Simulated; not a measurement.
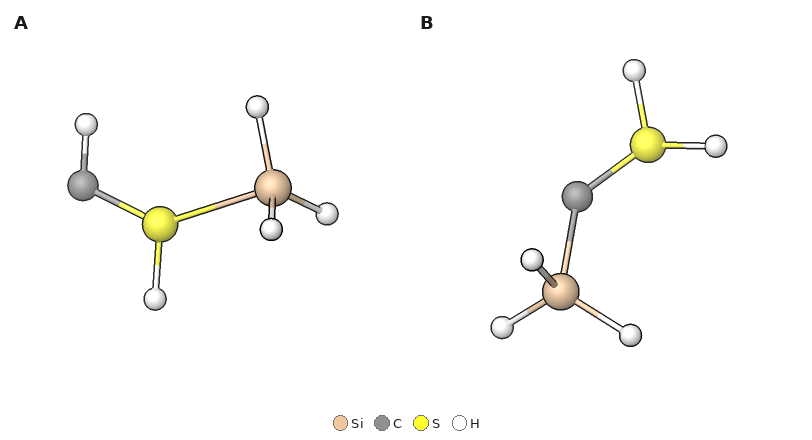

2 stationary structures of one formula. State: charge +1, singlet. Geometries: PBE0-D4/def2-TZVP. Electronic energies: PBE0-D4/def2-TZVP, without zero-point energy. No frequency run is at hand to confirm each as a minimum. Each is one conformer, not always the lowest.

Which is lowest in energy, and by how much?

A is lowest (Cs); B lies 62.8 kJ/mol above it (C1).

Give E(B) − E(A) in kJ/mol at these levels too: PBE0-D4/def2-TZVPP; PBE0-D4/def2-TZVP; PBE-D4/def2-TZVPP; B3LYP-D4/def2-TZVPP; r2SCAN-D4/def2-TZVPP; ωB97M-V/def2-TZVPP; RHF-CCSD(T) (frozen core)/def2-TZVPP.

```tsv
level	E(B) − E(A) (kJ/mol)
PBE0-D4/def2-TZVPP	+63.0
PBE0-D4/def2-TZVP	+62.8
PBE-D4/def2-TZVPP	+60.3
B3LYP-D4/def2-TZVPP	+65.6
r2SCAN-D4/def2-TZVPP	+59.4
ωB97M-V/def2-TZVPP	+67.7
RHF-CCSD(T) (frozen core)/def2-TZVPP	+71.9
```

Cost: 14 timed runs behind this (inputs of 8 atoms) needed 1.9 to 57 s of wall time each (median 3.9 s), on 2 threads of Arm Neoverse V1. The hosts were shared with other jobs. The program was a development build.
